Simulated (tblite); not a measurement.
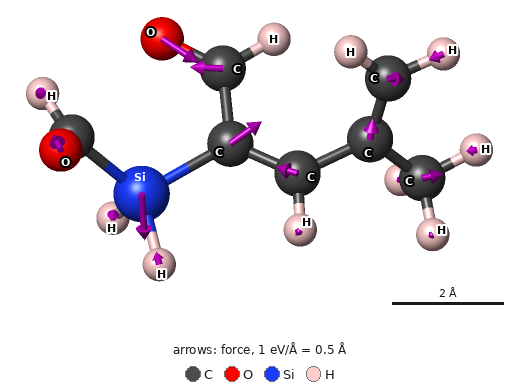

Starting geometry of C$_{7}$H$_{10}$O$_{2}$Si with the computed forces as purple arrows. A ball-and-stick model, seen at a tilt.

Level of theory: GFN2-xTB geometry optimisation, gas phase in tblite. 

> Is this structure relaxed? If not, where do the atoms go?

It isn't relaxed: the largest force vector, on the Si atom, is 1.96 eV/Å. The final displacements have little in common with the starting forces (cosine between the two patterns 0.09). After 128 geometry steps the energy has fallen by 0.264 eV. The largest move after the best rigid fit is that of an O atom, 1.13 Å. By element the largest moves are O 1.13 Å, H 0.67 Å, C 0.42 Å, Si 0.29 Å. Near-neighbour distances that change, for instance: C–Si 1.867 → 1.924 Å, H–Si 1.496 → 1.460 Å, C–Si 1.861 → 1.895 Å, C–C 1.480 → 1.448 Å. Bond angles that change, for instance: C–Si–C 112.9° → 102.0°, H–Si–H 104.2° → 113.4°, C–C–Si 115.1° → 108.5°. Among other motions, groups turn about C–Si by about 40°, C–C by about 25°.

Cost: the GFN2-xTB geometry optimisation behind this (20 atoms in its input) needed 1.2 s of wall time on one thread of Arm Neoverse V1, with a peak memory of 0.18 GiB. The host was shared with other jobs, which can slow a run.
